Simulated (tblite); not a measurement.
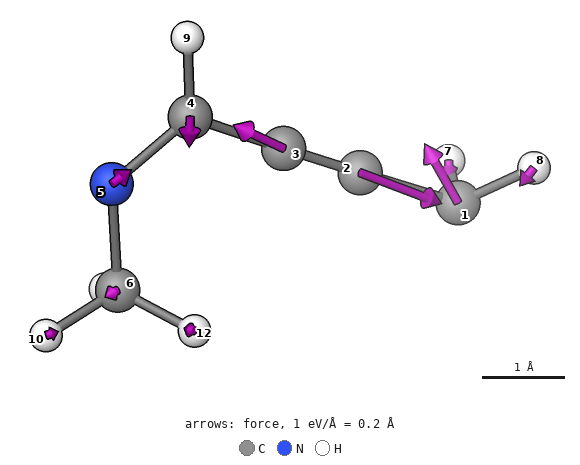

Starting geometry of C$_{5}$H$_{6}$N (multiplicity 2) with the computed forces as purple arrows. A ball-and-stick model, seen at a tilt.

The calculation used tblite 0.8.0, GFN2-xTB geometry optimisation, gas phase. 

### What follows when this structure is relaxed?

It isn't relaxed: the largest force vector, on a C atom, is 6.32 eV/Å. The final displacements have little in common with the starting forces (cosine between the two patterns 0.18). The largest move after the best rigid fit is that of an H atom, 1.29 Å. Largest moves by element: H 1.29 Å, C 0.33 Å, N 0.07 Å. Near-neighbour distances that change, for instance: C–C 1.498 → 1.335 Å, C–C 1.462 → 1.388 Å, C–H 1.129 → 1.076 Å, C–C 1.190 → 1.236 Å. Among the angles between lasting bonds that change: C–C–H 105.9° → 120.9°, H–C–H 105.4° → 118.0°, C–C–H 111.1° → 121.1°. Among other motions, groups turn about C–N by about 55°. The energy falls by 1.288 eV in 110 geometry steps. The run took 0.36 s on 1 thread of Arm Neoverse V2 (shared host).
